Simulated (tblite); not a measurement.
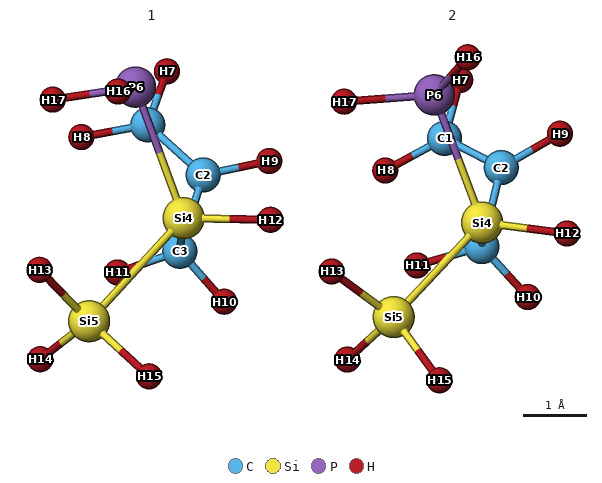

Two geometries of C$_{3}$H$_{11}$PSi$_{2}$ (charge +1, multiplicity 2), drawn at one scale. One is the start of a relaxation, the other its converged end. The picture is a ball-and-stick view, seen from a free direction.

Method: GFN2-xTB geometry optimisation, gas phase (tblite). 

> Which geometry has the lower energy?

Structure 1 is the relaxed one. The largest move after the best rigid fit is that of H16, 0.95 Å. Largest moves by element: H 0.95 Å, C 0.28 Å, Si 0.21 Å, P 0.16 Å. Some distances before and after: Si4–Si5 2.247 → 2.507 Å, P6–H16 1.451 → 1.390 Å, Si4–P6 2.204 → 2.250 Å, C3–Si4 1.899 → 1.927 Å. Bond angles that change, for instance: H16–P6–H17 112.3° → 94.2°, Si4–P6–H16 112.7° → 99.1°, Si4–Si5–H15 110.8° → 101.9°. Among other motions, groups turn about Si4–P6 by about 35°, C2–C3 by about 20°. The energy falls by 74.0 kJ/mol in 100 geometry steps. Cost: 0.75 s on 1 thread of Arm Neoverse V2 (shared host).
